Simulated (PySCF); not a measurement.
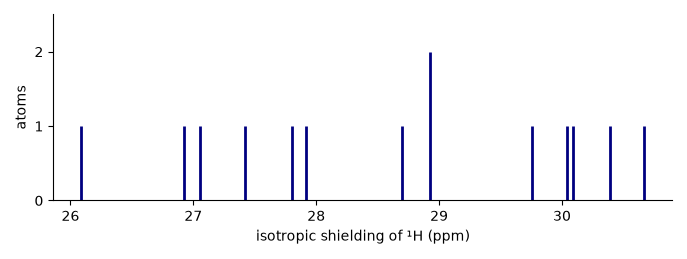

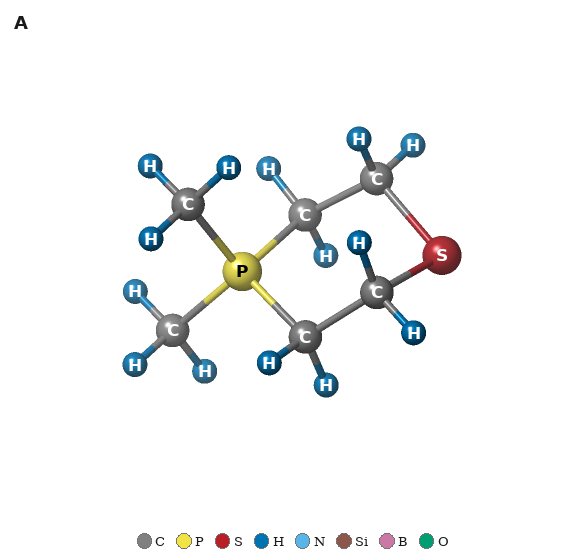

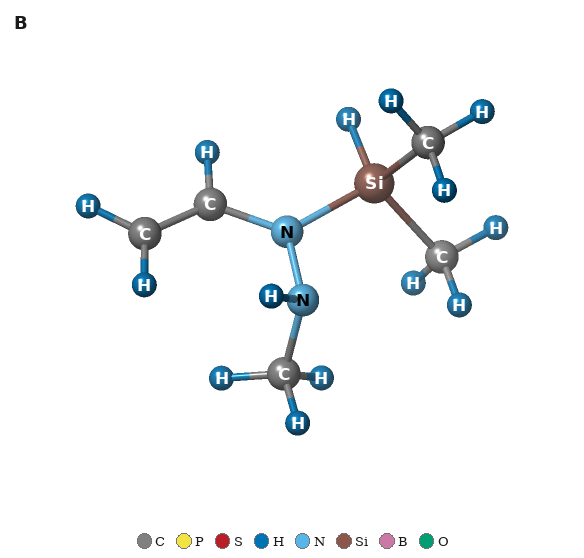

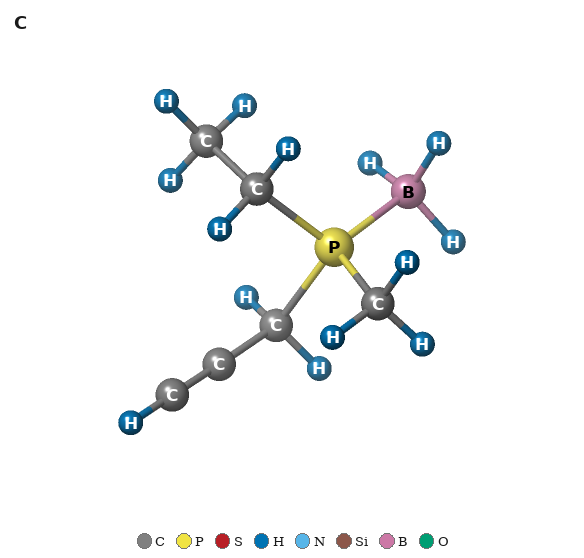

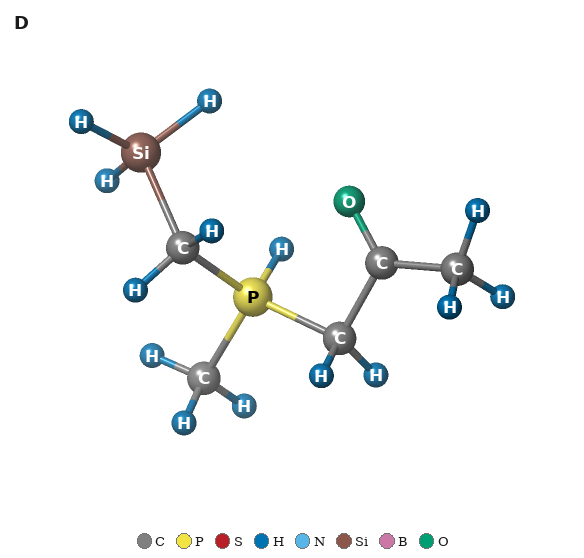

The sticks are computed shieldings of one of the molecules, for one fixed geometry (GFN2-xTB) with near-equal lines merged to their mean. Low shielding means a high chemical shift. Method: GIAO PBE0/pcSseg-1 NMR shielding, non-relativistic, gas phase (PySCF 2.14.0).

Match the spectrum to a structure.

D, `CC(=O)C[P@@H+](C)C[SiH3]`. Its 14 H atoms give lines at 26.09, 26.92, 27.05, 27.42, 27.80, 27.92, 28.70, 28.92 (2 atoms), 29.75, 30.04, 30.09, 30.39, 30.67 ppm.

The geometry is semi-empirical. Around B, P, Si such bond lengths and angles can be off by a tenth of an ångström or more and by several degrees, and values that hang on the shape move with them.

Run times: 4 timed runs behind this (PBE0/pcSseg-1 NMR shielding; inputs of 22 atoms) needed 1.7 to 2.4 min of wall time each, on one thread (processor not recorded).
